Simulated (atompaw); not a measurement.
# Run report: Dy, pseudopotential generation

Dysprosium (Dy, Z = 66), core [Kr] 4d10, reference valence 4f10 5s2 5p6 5d0 6s2 6p0, valence charge 20. Computed at this level: PAW (atompaw) potential, PBEsol, scalar-relativistic, made with atompaw 4.2.0.5.

Key numbers:

- outcome: generated
- cutoffs needed: over 300 Ry and over 300 Ry (the cutoffs, on a coarse ladder, from which the occupation-weighted sum of valence levels, in a spherical-Bessel basis at the reference potential, stays within 10 and 1 mRy of its value at 400 Ry); ghost states and empty shells don't enter this sum
- ghost test: no ghost state below the valence levels in the s, p, d, f channels (spherical-Bessel basis up to 400 Ry, 20 bohr box)
- lowest eigenvalue of the overlap operator S in a Bessel basis (separate test): 0.033 (p channel)
- overlap eigenvalues printed by atompaw (projector basis): 0.0487, 0.38, 0.725, 0.822, 5.45, 10, 75, 2.04e+03
- share of each valence orbital outside the PAW sphere: 5s 0 %, 6s 80 %, 5p 2 %, 6p 95 %, 5d 54 %, 4f 1 %
- range over which the phases arctan(r u′/u) at the test radius agree within 0.05 rad (a looser test near the poles than one of phase shifts): s: up to about 1.4 Ry; p: up to about 4.8 Ry; d: up to about 1.7 Ry; f: over the whole range computed
- valence energy, all-electron and PAW: −769.1190 and −769.1024 Ry
- hardware: 1 CPU thread, shared host
- wall time: 1.8 min

Remarks:

The scattering phases part by more than π/2 and stay apart in s from about 3.3 Ry: a level there is either far displaced or one that only the pseudo-atom has. The PAW valence energy misses the all-electron one by 17 mRy, where the two should agree. The overlap operator is close to singular, which makes the set fragile in plane-wave runs.

The input:
```
Dy 66
GGA-PBESOL scalarrelativistic loggrid 2001 logderivrange -6 5 276
6 6 5 4 0 0
6 1 0
5 2 0
4 3 10
0 0 0
c
c
c
c
v
v
c
c
c
v
v
c
c
v
v
3
2.90 2.40 2.50 2.45
n
n
y
0.2
n
y
5.47
n
custom rrkj gramschmidtortho besselshape
4 1 troulliermartins
2.35
2.90
2.00
2.90
2.80
2.90
0.60
0.60
```

The lines that ask for output files, and the closing END, are left off the end of the input.

Launched with:
```bash
atompaw < Dy.input > Dy.log
```

The program's output:
```
 Completed calculations for Dy (AE)

 Exchange-correlation type: GGA, Perdew-Burke-Ernzerhof modified (PBEsol)

 Radial integration grid is logarithmic
 r0 =   1.0276580E-04 h =   6.7825429E-03   n =      2001 rmax =   8.0000000E+01

 Scalar relativistic calculation

 AEatom converged in 228 iterations
   nz     =  66.00
   delta  =       2.257644580071E-15

 All Electron Orbital energies:
  n  l      occupancy      energy
  1  0      2.0000000E+00 -3.9425439E+03
  2  0      2.0000000E+00 -6.5654679E+02
  3  0      2.0000000E+00 -1.4612411E+02
  4  0      2.0000000E+00 -2.8882106E+01
  5  0      2.0000000E+00 -3.5985242E+00
  6  0      2.0000000E+00 -2.7671407E-01
  2  1      6.0000000E+00 -5.8258640E+02
  3  1      6.0000000E+00 -1.2342400E+02
  4  1      6.0000000E+00 -2.1409142E+01
  5  1      6.0000000E+00 -1.8652758E+00
  6  1      0.0000000E+00 -8.3862034E-02
  3  2      1.0000000E+01 -9.4231668E+01
  4  2      1.0000000E+01 -1.1237567E+01
  5  2      0.0000000E+00 -8.7436904E-02
  4  3      1.0000000E+01 -2.3182717E-01

 Total energy
   Total                    :   -24306.48316924636674

 ---
 Completed calculations for Dy (SC)

 Exchange-correlation type: GGA, Perdew-Burke-Ernzerhof modified (PBEsol)

 Radial integration grid is logarithmic
 r0 =   1.0276580E-04 h =   6.7825429E-03   n =      2001 rmax =   8.0000000E+01

 Scalar relativistic calculation

 SCatom converged in   4 iterations
   nz     =  66.00
   delta  =       1.427116113970E-15

 Valence Electron Orbital energies:
  n  l      occupancy      energy
   5  0      2.0000000E+00 -3.5985242E+00
   6  0      2.0000000E+00 -2.7671407E-01
   5  1      6.0000000E+00 -1.8652758E+00
   6  1      0.0000000E+00 -8.3862034E-02
   5  2      0.0000000E+00 -8.7436904E-02
   4  3      1.0000000E+01 -2.3182717E-01

 Total energy
   Total                    :   -24306.48316925294421
   Valence                  :     -769.11902618090846

 PAW parameters:
       lmax =            3
         rc =    2.9017935632144125
        irc =         1512
   rc_shape =    2.4161931902162501
    rc_vloc =    2.5165532147884941
    rc_core =    2.4658626979849458
   Vloc: Norm-conserving Troullier-Martins with l= 4;e=   1.0000E+00
   Projector type: RRKJ pseudization + Gram-Schmidt ortho.
   Bessel compensation charge shape zeroed at   2.4162E+00

 Number of basis functions     8
 No.   n  nodes  l      Energy         Cp coeff         Occ
  1    5    4    0   -0.3598524E+01  0.1000000E+01  0.2000000E+01
  2    6    5    0   -0.2767141E+00  0.8743120E+00  0.2000000E+01
  3    5    3    1   -0.1865276E+01  0.1000000E+01  0.6000000E+01
  4    6    4    1   -0.8386203E-01 -0.3662670E+00  0.0000000E+00
  5    5    2    2   -0.8743690E-01  0.1000000E+01  0.0000000E+00
  6  999    3    2    0.2000000E+00  0.1224977E+00  0.0000000E+00
  7    4    0    3   -0.2318272E+00  0.1000000E+01  0.1000000E+02
  8  999    1    3    0.5470000E+01  0.8553322E-01  0.0000000E+00

 Eigenvalues of overlap operator (in the basis of projectors):
    1        4.86560849E-02
    2        3.79972837E-01
    3        7.24826704E-01
    4        8.21707403E-01
    5        5.44983660E+00
    6        1.00240349E+01
    7        7.49954671E+01
    8        2.04248863E+03

 Orbital leakage outside PAW augmentation regions
   orb  is_core?  %out_of_sphere
   1 0    T           0.00
   2 0    T           0.00
   3 0    T           0.00
   4 0    T           0.00
   5 0    F           0.35
   6 0    F          79.76
   2 1    T           0.00
   3 1    T           0.00
   4 1    T           0.00
   5 1    F           2.35
   6 1    F          95.03
   3 2    T          -0.00
   4 2    T           0.00
   5 2    F          53.67
   4 3    F           1.09

 Summary of PAW energies
   Total valence energy     :   -769.10239099235991
   Smooth energy            :    279.63840195651028
   One center               :  -1048.74079294887019
   Smooth kinetic           :    350.32809930852852
   Vloc energy              :    -44.76663058835038
   Smooth exch-corr         :    -30.85935737799857
   One-center xc            :   -487.07455162468204
```

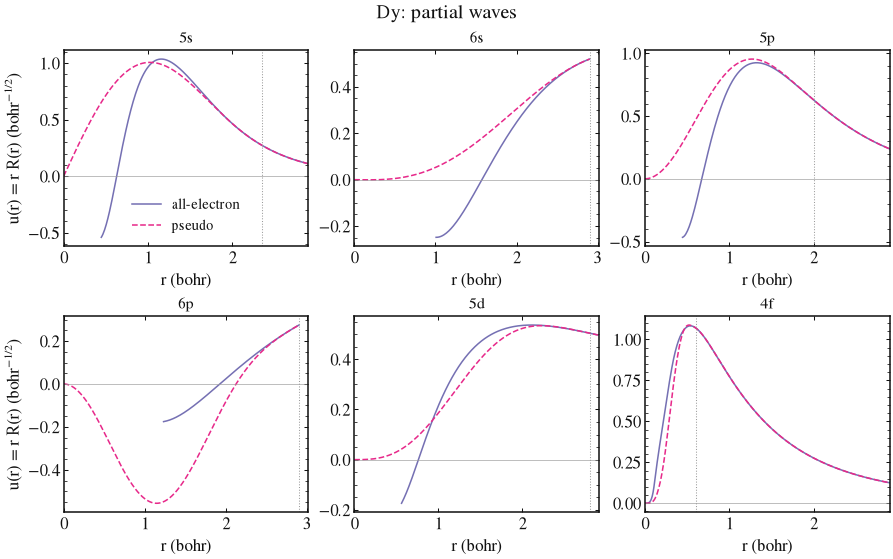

Figure 1. Pseudo-waves (dashed) against the all-electron radial functions (solid). Dotted lines mark the matching radii. The innermost oscillations of some all-electron curves aren't drawn. Pseudo-waves: 5s has no node; 6s has no node; 5p has no node; 6p has a node at about 2.1 bohr; 5d has no node; 4f has no node. A node in 6p is allowed, since a lower shell of the same l is also in the valence. 6s has no node although a lower shell of the same l is in the valence; a PAW or ultrasoft set allows that, since orthogonality runs through the overlap operator.

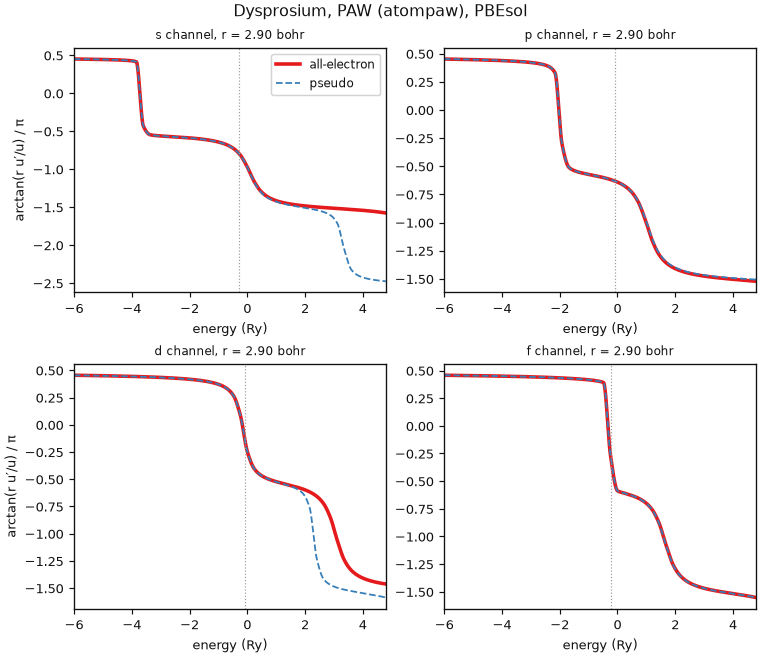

Figure 2. Unwrapped phase arctan(r u′/u) in units of π against energy, all-electron (solid) and pseudo (dashed); the pseudo phase is matched to the all-electron one at the reference energy. Here u = r R(r). A near-vertical step is a level narrower than the spacing of the points behind the curves. The dotted line marks the reference energy of the channel.

- Ghost states: Going away from the reference energies, the phases part by more than π/2 in: s at about 3.3 Ry (above its reference energy, pseudo phase lower); d at about 2.4 Ry (above its reference energy, pseudo phase lower). Such a step is either a state that only one of the two atoms has or an ordinary level shifted in energy. The separate test gives: no ghost state below the valence levels in the s, p, d, f channels.
- Range over which the phases agree within 0.05 rad: s: up to about 1.4 Ry; p: up to about 4.8 Ry; d: up to about 1.7 Ry; f: over the whole range drawn.

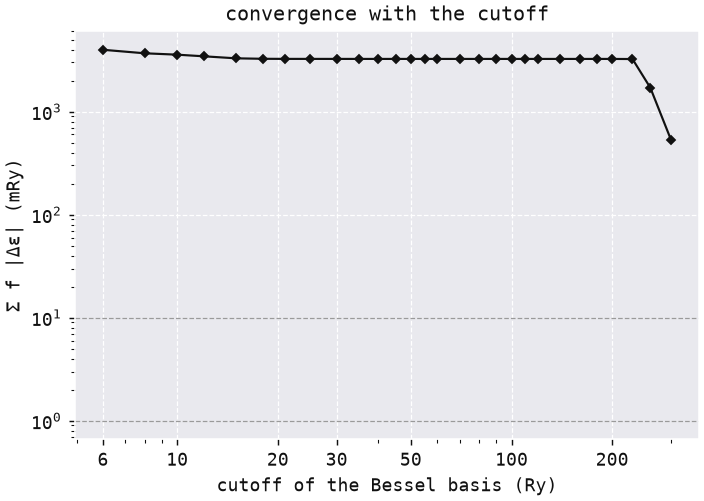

Figure 3. The pseudo-atom Hamiltonian at the reference potential is diagonalised in spherical Bessel functions (20 bohr box) up to the cutoff. Curve: occupation-weighted sum of the valence levels' distances from their values at 400 Ry.

- Cutoffs for 10 and 1 mRy in the occupation-weighted sum of levels: over 300 Ry and over 300 Ry, on the ladder of cutoffs that was run.
- Error at 35 Ry: about 3200 mRy.

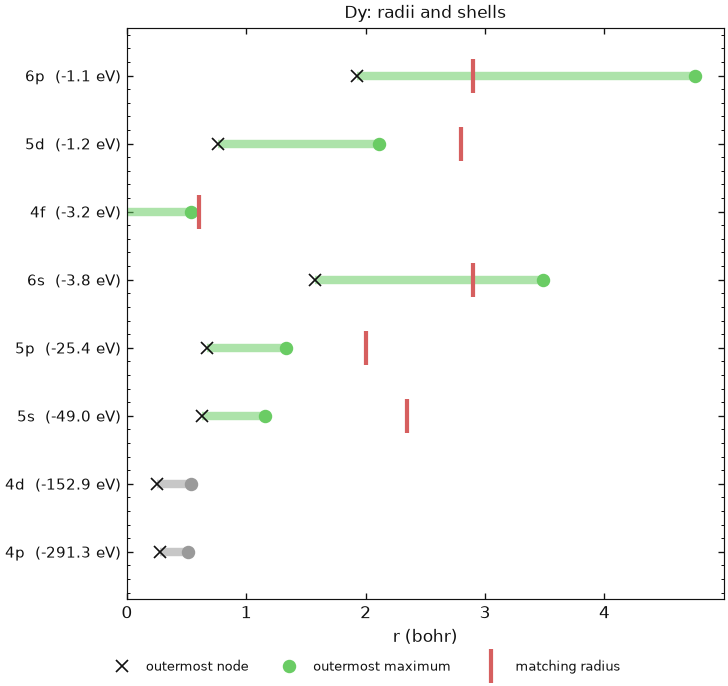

Figure 4. Outer shells of the all-electron reference atom: each bar runs from the outermost node (or the nucleus) to the outermost maximum of u(r); the tick is the radius chosen for the pseudo-wave. Shells without a tick have no pseudo-wave of their own. Levels, nodes and maxima are from ld1.x, scalar-relativistic.

- Radii against the shells: 5s: 2.35 bohr, outside the maximum; 5p: 2.00 bohr, outside the maximum; 6s: 2.90 bohr, between node and maximum; 4f: 0.60 bohr, outside the maximum; 5d: 2.80 bohr, outside the maximum; 6p: 2.90 bohr, between node and maximum.
